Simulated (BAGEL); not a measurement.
# O3 (ozone) at RI-MP2/6-31G(d) (density fitting with svp-jkfit, cc-pvtz-ri for correlation, spherical functions)

We compute a structure relaxation of O3 (ozone). 

Program for the calculation: BAGEL 1.2.2.

5 further runs of the same task are left out: 2 that didn't finish, 3 set aside as unsound or not needed.

## 1. The molecule

O3: 3 atoms, total charge 0, spin state singlet. SMILES: `O=[O+][O-]`. All atoms were displaced at random from a relaxed shape. The run starts from this shape.

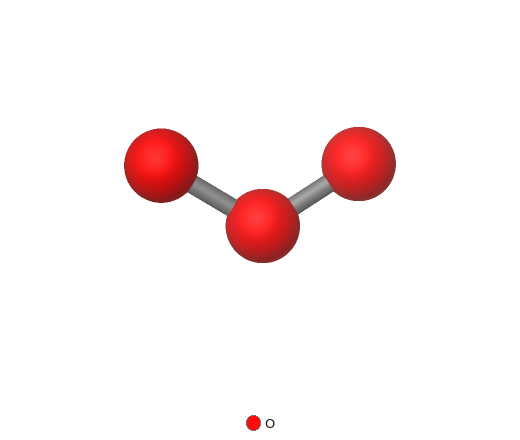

The structure, seen from a chosen angle (oxygen red).

## 2. A geometry optimisation at RI-MP2/6-31G(d) (density fitting with svp-jkfit, cc-pvtz-ri for correlation, spherical functions)

File input.json:

```json
{ "bagel" : [

{
  "title" : "molecule",
  "basis" : "6-31gs.json",
  "df_basis" : "svp-jkfit",
  "angstrom" : "true",
  "geometry" : [
    { "atom" : "O", "xyz" : [       0.831186,      -0.544998,       0.402605 ] },
    { "atom" : "O", "xyz" : [      -0.213473,      -0.343963,      -0.161025 ] },
    { "atom" : "O", "xyz" : [      -0.597739,       0.842019,      -0.215473 ] }
  ]
},

{
  "title" : "optimize",
  "opttype" : "energy",
  "internal" : "false",
  "maxiter" : 40,
  "method" : [
    {
      "title" : "mp2",
      "ncore" : 3,
      "aux_basis" : "cc-pvtz-ri"
    }
  ]
}

]}
```

The basis set 6-31G* is read from a file made from the Basis Set Exchange's data (not shown).

Started as:

```sh
$ BAGEL_NUM_THREADS=1 BAGEL input.json > input.out
```

What it wrote:

```text
* using 1 threads per process

  ===============================================================
  ===============================================================

  *** Geometry ***

  { "atom" : "O", "xyz" : [      1.570714,     -1.029897,      0.760813 ] },
  { "atom" : "O", "xyz" : [     -0.403406,     -0.649996,     -0.304293 ] },
  { "atom" : "O", "xyz" : [     -1.129563,      1.591185,     -0.407185 ] },

  Number of auxiliary basis functions:      231

  Since a DF basis is specified, we compute 2- and 3-index integrals:
    o Being stored without compression. Storage requirement is 0.003 GB

  Number of basis functions:       42
  Number of electrons      :       24

    * METHOD: MOLECULE                             0.04

    * Use approximate Hessian for optimization

  *** RHF ***

  === Nuclear Repulsion ===
    71.5136979718

      * DIIS with orbital gradients will be used.

  === RHF iteration (6-31gs.json) ===
      0       -224.12111815          0.03675324           0.01
      1       -224.15992067          0.03127207           0.01
      2       -224.25283312          0.00312407           0.01
      3       -224.25449957          0.00162642           0.01
      4       -224.25496240          0.00079826           0.01
      5       -224.25510255          0.00025786           0.01
      6       -224.25513734          0.00016089           0.01
      7       -224.25514835          0.00008420           0.01
      8       -224.25515095          0.00005568           0.01
      9       -224.25515188          0.00002322           0.01
     10       -224.25515215          0.00001814           0.01
     11       -224.25515228          0.00000738           0.01
     12       -224.25515230          0.00000361           0.01
     13       -224.25515230          0.00000115           0.01
     14       -224.25515230          0.00000077           0.01
     15       -224.25515230          0.00000029           0.01
     16       -224.25515230          0.00000008           0.01
     17       -224.25515230          0.00000004           0.01
     18       -224.25515230          0.00000001           0.01
     19       -224.25515230          0.00000000           0.01
    * SCF iteration converged.

    * Permanent dipole moment:
           (    0.087237,     0.338115,     0.095858) a.u.

  === DF-MP2 calculation ===

    * freezing 3 orbitals
  Number of auxiliary basis functions:      243

  Since a DF basis is specified, we compute 2- and 3-index integrals:
    o Being stored without compression. Storage requirement is 0.003 GB

  Number of basis functions:       42
  Number of electrons      :       24

      MP2 correlation energy:   -0.5904167925

    * Permanent dipole moment: MP2 unrelaxed
           (    0.082091,     0.304627,     0.088341) a.u.

  === Z-vector iteration ===

      0     0.00191961239333           0.00
      1     0.00091148893766           0.00
      2     0.00045482163225           0.00
      3     0.00019350873554           0.00
      4     0.00012314324922           0.00
      5     0.00005658583833           0.00
      6     0.00001951939001           0.00
      7     0.00000507567788           0.00
      8     0.00000111987926           0.00
      9     0.00000022172313           0.00
     10     0.00000007323392           0.00
     11     0.00000001541142           0.00
     12     0.00000000310730           0.00

    * Permanent dipole moment: MP2 relaxed
           (    0.157330,     0.112442,     0.104505) a.u.

  * Nuclear energy gradient

    o Atom   0
        x         -0.1211219834
        y          0.0315456295
        z         -0.0642171809
    o Atom   1
        x          0.1005968912
        y          0.0094095989
        z          0.0582304931
    o Atom   2
        x          0.0205250922
        y         -0.0409552284
        z          0.0059866878

  === Convergence status ===

                         Maximum     Tolerance   Converged?
  * Gradient            0.121122      0.000010           No
  * Displacement        0.117100      0.000040           No
  * Energy change    -224.845569      0.000001           No

  *** Geometry optimization started ***
     iter         energy               grad rms       time

      1       -224.84556909          0.06282518        0.73
      2       -224.85252697          0.06733506        0.72
      3       -224.85750794          0.03564666        0.72
      4       -224.85948674          0.00534129        0.72
      5       -224.85962758          0.00254633        0.71
      6       -224.85971027          0.00043816        0.71
      7       -224.85971107          0.00000449        0.68

  *** Geometry ***

  { "atom" : "O", "xyz" : [      1.676507,     -1.097817,      0.811354 ] },
  { "atom" : "O", "xyz" : [     -0.454911,     -0.668497,     -0.335988 ] },
  { "atom" : "O", "xyz" : [     -1.183851,      1.677606,     -0.426031 ] },

    * METHOD: OPTIMIZE                             4.98

  ===============================================================
```

Run time: 5.4 s. Hardware: 1 thread of Arm Neoverse V2, shared host.

Step by step:

| step | energy from the first frame kept (eV) | largest force (eV/Å) |
| --- | --- | --- |
| 0 | 0.0000 | 7.2338 |
| 1 | -0.1893 | 7.9403 |
| 2 | -0.3249 | 4.2189 |
| 3 | -0.3787 | 0.6454 |
| 4 | -0.3826 | 0.2726 |
| 5 | -0.3848 | 0.0523 |
| 6 | -0.3848 | 0.0005 |

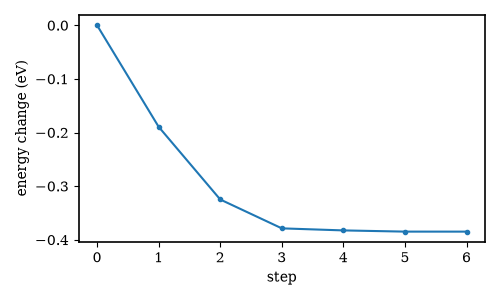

Energy along the run.

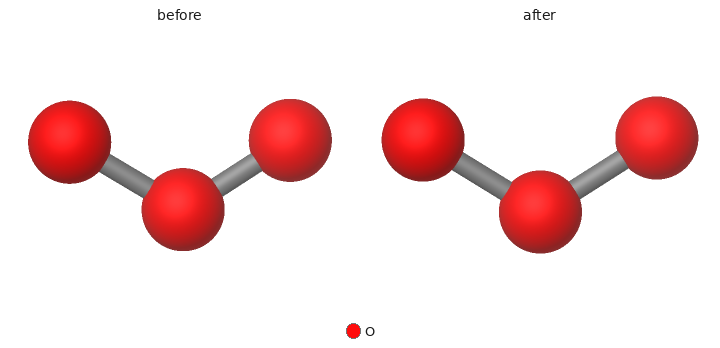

Before and after, at one scale.

After the run. Bond lengths: O1–O2 1.301 Å, O2–O3 1.301 Å. Angles: O1–O2–O3 116.2°.

## 3. Summary of results

Level: RI-MP2/6-31G* (density fitting with svp-jkfit, cc-pvtz-ri for correlation, spherical functions), 3 core orbitals frozen.

```
               quantity          value
total energy at the end  -224.85971 Eh
```

**Reading.** At the final geometry: Bond lengths: O1–O2 1.301 Å, O2–O3 1.301 Å. Angles: O1–O2–O3 116.2°. The optimisation took 7 steps and changed the energy by -0.385 eV.
